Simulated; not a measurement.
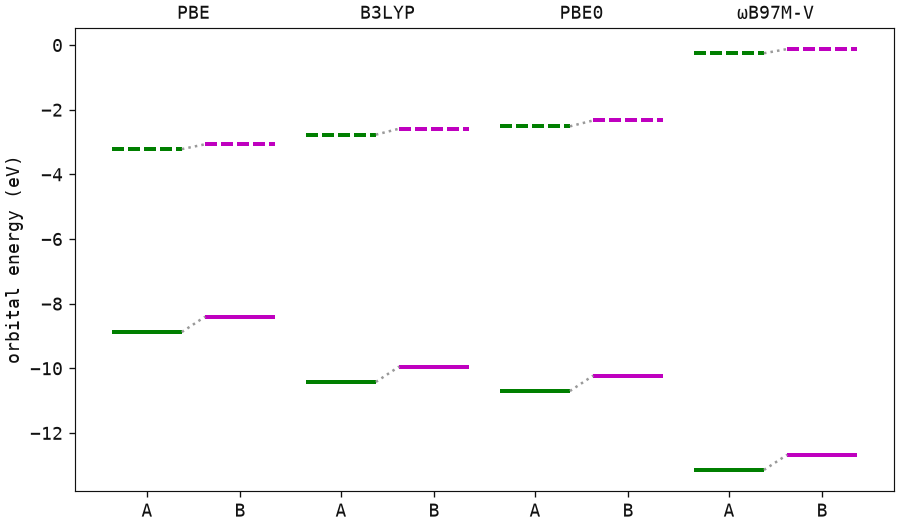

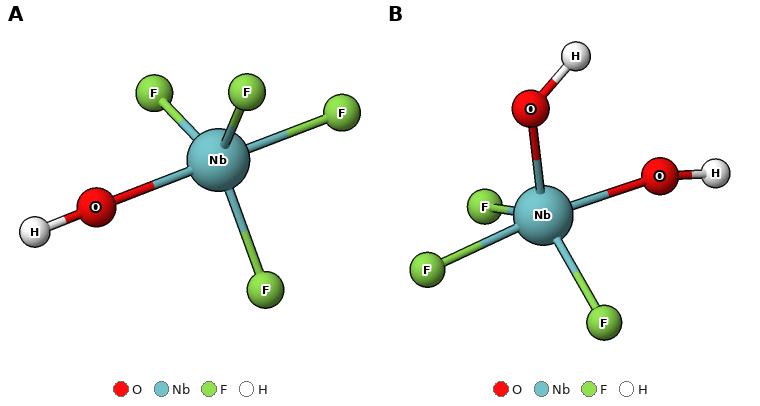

One change: A, NbHOF₄ (SMILES [OH][Nb]([F])([F])([F])[F]), becomes B, NbH₂O₂F₃ (SMILES [OH][Nb]([OH])([F])([F])[F]). F on Nb is replaced by OH. HOMO (solid) and LUMO (dashed) computed in def2-TZVPP at PBE0-D4/def2-TZVP geometries, both minima by their frequencies, gas phase.

Q: What does the change do to HOMO and LUMO?

A: PBE: the HOMO rises by 0.48 eV, the LUMO rises by 0.15 eV, and the separation goes from 5.66 to 5.33 eV. B3LYP: the HOMO rises by 0.48 eV, the LUMO rises by 0.18 eV, and the separation goes from 7.65 to 7.36 eV. PBE0: the HOMO rises by 0.48 eV, the LUMO rises by 0.18 eV, and the separation goes from 8.19 to 7.89 eV. ωB97M-V: the HOMO rises by 0.47 eV, the LUMO rises by 0.13 eV, and the separation goes from 12.89 to 12.55 eV.

Q: Do the functionals agree on the effect?

A: They agree on the direction for both levels; the HOMO shift lies between 0.47 and 0.48 eV and the LUMO shift between 0.13 and 0.18 eV, while the separations themselves differ by up to 7.2 eV between functionals.

Known limits of this run: core potentials past krypton.
